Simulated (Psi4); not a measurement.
# SbCl2 (SMILES [Cl][Sb][Cl]) at UB86bPBE/def2-TZVPD (density fitting, core potential)

What is the energy change on altering one bond length of SbCl2 at UB86bPBE/def2-TZVPD (density fitting, core potential)? 

The results are computed with Psi4 1.11.

1 further run of the same task is left out (set aside as unsound or not needed).

**1. The structure to begin with**

SbCl2 has 3 atoms, charge 0, and is taken as a doublet. SMILES: `[Cl][Sb][Cl]`. The shape is that of a PBE0-D4/def2-TZVP optimisation.

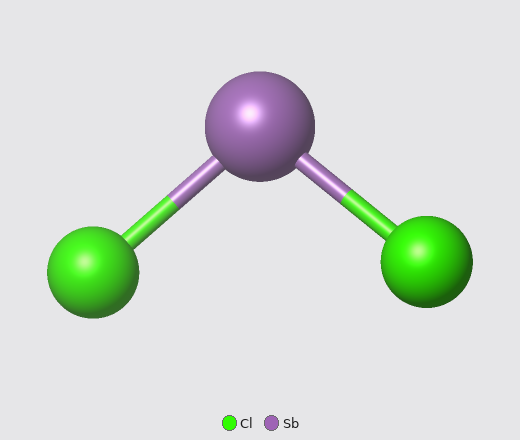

The structure, seen from a chosen angle (chlorine green, antimony purple).

**2. A single-point energy at UB86bPBE/def2-TZVPD (density fitting, core potential)**

Contents of cl2sb.xyz:

```xyz
3
Cl2Sb
Cl     1.049100     1.312300     0.708100
Sb    -0.817500     0.443300    -0.396700
Cl    -0.242500    -1.820400    -0.324700
```

Contents of run.py:

```python
import psi4

psi4.set_memory(1600000000)
psi4.set_num_threads(1)
psi4.set_output_file('psi4.out', False)

with open('cl2sb.xyz') as f:
    atoms = ''.join(f.readlines()[2:])
mol = psi4.geometry('0 2\n' + atoms + '')

options = {'reference': 'uks', 'scf_type': 'df'}
psi4.set_options(options)

e_tot, wfn = psi4.energy("b86bpbe/def2-TZVPD", return_wfn=True)
print(f'total energy {e_tot:.8f} hartree = {e_tot * 27.211386:.5f} eV')
```

On the command line:

```sh
$ python run.py
```

psi4.out:

```text
[...]
    !!!  WARNING: ECP capability is in beta. Please check occupations closely.  !!!
[...]
  Running in cs symmetry.
[...]
  Nuclear repulsion =  220.268165567323024
[...]
  Multiplicity = 2
[...]
  Nalpha       = 29
  Nbeta        = 28
[...]
    Number of basis functions: 148
[...]
   @DF-UKS iter   1: -1159.84482193614394   -2.65866e-01   1.20782e-02 DIIS/ADIIS
[...]
   @DF-UKS iter  11: -1160.79393975822563   -6.53677e-09   4.39922e-07 DIIS
[...]
   @S^2 Observed:                7.523355344E-01
[...]
    Orbital Energies [Eh]
    ---------------------
    Alpha Occupied:
       1Ap  -100.702943     2Ap  -100.702936     3Ap    -9.182141
       4Ap    -9.182134     5Ap    -7.002121     6Ap    -7.002116
       1App   -6.996576     2App   -6.996571     7Ap    -6.995880
       8Ap    -6.995875     9Ap    -5.558100    10Ap    -3.827394
      11Ap    -3.825145     3App   -3.822552    12Ap    -1.267519
      13Ap    -1.265741     4App   -1.263528    14Ap    -1.261907
       5App   -1.261607    15Ap    -0.764584    16Ap    -0.743182
      17Ap    -0.524010    18Ap    -0.366664    19Ap    -0.334194
       6App   -0.322647     7App   -0.298162    20Ap    -0.291127
      21Ap    -0.288239     8App   -0.192397
    Alpha Virtual:
[...]
  @DF-UKS Final Energy: -1160.79393975822563
   => Energetics <=
    Nuclear Repulsion Energy =            220.2681655673230239
    One-Electron Energy =               -2130.2500290701655103
    Two-Electron Energy =                 825.1472857265906669
    DFT Exchange-Correlation Energy =     -75.9593619819736148
    Empirical Dispersion Energy =           0.0000000000000000
    VV10 Nonlocal Energy =                  0.0000000000000000
    Total Energy =                      -1160.7939397582256333
[...]
 Multipole Moments:
 ------------------------------------------------------------------------------------
     Multipole            Electronic (a.u.)      Nuclear  (a.u.)        Total (a.u.)
 ------------------------------------------------------------------------------------
 L = 1.  Multiply by 2.5417464519 to convert [e a0] to [Debye]
 Dipole X            :        -34.3551522           33.5386206           -0.8165316
 Dipole Y            :         17.7753616          -17.3527868            0.4225748
 Dipole Z            :          0.0000000            0.0000000            0.0000000
 Magnitude           :                                                    0.9193983
[...]
```

Standard output:

```text
total energy -1160.79393976 hartree = -31586.81196 eV
```

Run time: 9.6 s. Hardware: 1 thread of Intel Xeon Platinum 8488C (Sapphire Rapids), shared host; peak memory 0.51 GiB.

**3. The distorted shape**

Contents of cl2sb.json:

```json
{
 "schema_name": "qcschema_input",
 "schema_version": 1,
 "molecule": {
  "schema_name": "qcschema_molecule",
  "schema_version": 2,
  "symbols": ["Cl", "Sb", "Cl"],
  "geometry": [0.89591538, 6.75767574, 1.20205479, -2.63144741, 5.11550374, -0.88571463, -0.45825859, -3.44005744, -0.61359407],
  "molecular_charge": 0,
  "molecular_multiplicity": 2
 },
 "driver": "energy",
 "model": {
  "method": "b86bpbe",
  "basis": "def2-TZVPD"
 },
 "keywords": {
  "reference": "uks",
  "scf_type": "df"
 }
}
```

On the command line:

```sh
$ psi4 --qcschema cl2sb.json -n 1 --memory 1600MB
```

stdout:

```text
[...]
    !!!  WARNING: ECP capability is in beta. Please check occupations closely.  !!!
[...]
  Running in cs symmetry.
[...]
  Nuclear repulsion =  160.488108418966021
[...]
  Multiplicity = 2
[...]
  Nalpha       = 29
  Nbeta        = 28
[...]
    Number of basis functions: 148
[...]
   @DF-UKS iter   1: -1158.26787020355368    9.03590e-01   1.30087e-02 DIIS/ADIIS
[...]
   @DF-UKS iter  28: -1160.68718637229676   -3.92529e-07   1.66857e-07 DIIS
[...]
   @S^2 Observed:                1.375833664E+00
[...]
    Orbital Energies [Eh]
    ---------------------
    Alpha Occupied:
       1Ap  -100.741534     2Ap  -100.658388     3Ap    -9.219786
       4Ap    -9.135213     5Ap    -7.039580     6Ap    -7.034522
       1App   -7.033888     7Ap    -6.955474     8Ap    -6.948375
       2App   -6.948374     9Ap    -5.588654    10Ap    -3.857072
      11Ap    -3.856372     3App   -3.852969    12Ap    -1.297110
      13Ap    -1.295877     4App   -1.293508     5App   -1.292729
      14Ap    -1.292513    15Ap    -0.788136    16Ap    -0.662789
      17Ap    -0.555870    18Ap    -0.371191    19Ap    -0.343620
       6App   -0.343199    20Ap    -0.238172     7App   -0.235350
      21Ap    -0.233320     8App   -0.232923
    Alpha Virtual:
[...]
  @DF-UKS Final Energy: -1160.68718637229676
   => Energetics <=
    Nuclear Repulsion Energy =            160.4881084189660214
    One-Electron Energy =               -2010.2927900327686075
    Two-Electron Energy =                 764.9698811905772118
    DFT Exchange-Correlation Energy =     -75.8523859490716035
    Empirical Dispersion Energy =           0.0000000000000000
    VV10 Nonlocal Energy =                  0.0000000000000000
    Total Energy =                      -1160.6871863722967646
[...]
 Multipole Moments:
 ------------------------------------------------------------------------------------
     Multipole            Electronic (a.u.)      Nuclear  (a.u.)        Total (a.u.)
 ------------------------------------------------------------------------------------
 L = 1.  Multiply by 2.5417464519 to convert [e a0] to [Debye]
 Dipole X            :        -41.2506297           40.2251593           -1.0254704
 Dipole Y            :         47.8603819          -45.5177274            2.3426545
 Dipole Z            :          0.0000000            0.0000000            0.0000000
 Magnitude           :                                                    2.5572680
[...]
```

The result, in JSON:

```text
{
 "driver": "energy",
 "model": {
  "method": "b86bpbe",
  "basis": "def2-TZVPD"
 },
 "success": true,
 "return_result": -1160.6871863722968,
 "properties": {
  "calcinfo_nbasis": 148,
  "calcinfo_nmo": 148,
  "calcinfo_nalpha": 29,
  "calcinfo_nbeta": 28,
  "calcinfo_natom": 3,
  "nuclear_repulsion_energy": 160.48810841896602,
  "return_energy": -1160.6871863722968,
  "scf_one_electron_energy": -2010.2927900327686,
  "scf_two_electron_energy": 764.9698811905772,
  "scf_xc_energy": -75.8523859490716,
  "scf_dipole_moment": [-1.0254704400781733, 2.3426544910591147, 0.0],
  "scf_total_energy": -1160.6871863722968,
  "scf_iterations": 28
 }
}
```

It took 17 s on 1 thread of Intel Xeon Platinum 8488C (Sapphire Rapids), shared host; peak memory 0.47 GiB.

**4. Summary of results**

At UB86bPBE/def2-TZVPD (density fitting, core potential):

| quantity | value |
| --- | --- |
| first shape: total energy | -1160.79394 Eh |
| first shape: dipole moment | 2.34 D |
| first shape: HOMO energy (highest over α and β) | -5.24 eV |
| first shape: LUMO energy (lowest over α and β) | -4.15 eV |
| first shape: ⟨S²⟩ | 0.752 |
| distorted shape: total energy | -1160.68719 Eh |
| distorted shape: dipole moment | 6.50 D |
| distorted shape: HOMO energy (highest over α and β) | -6.34 eV |
| distorted shape: LUMO energy (lowest over α and β) | -6.15 eV |
| distorted shape: ⟨S²⟩ | 1.376 |
| energy change with the Sb2–Cl3 bond stretched from 2.337 to 4.673 Å | 2.905 eV |

**Reading.** With the Sb2–Cl3 bond stretched from 2.337 to 4.673 Å the energy rises by 2.90 eV (67 kcal/mol). The first shape isn't relaxed at this level, so the change isn't measured from a minimum. ⟨S²⟩ (distorted shape) is 1.38 where a pure doublet has 0.75: the reference is spin-contaminated.
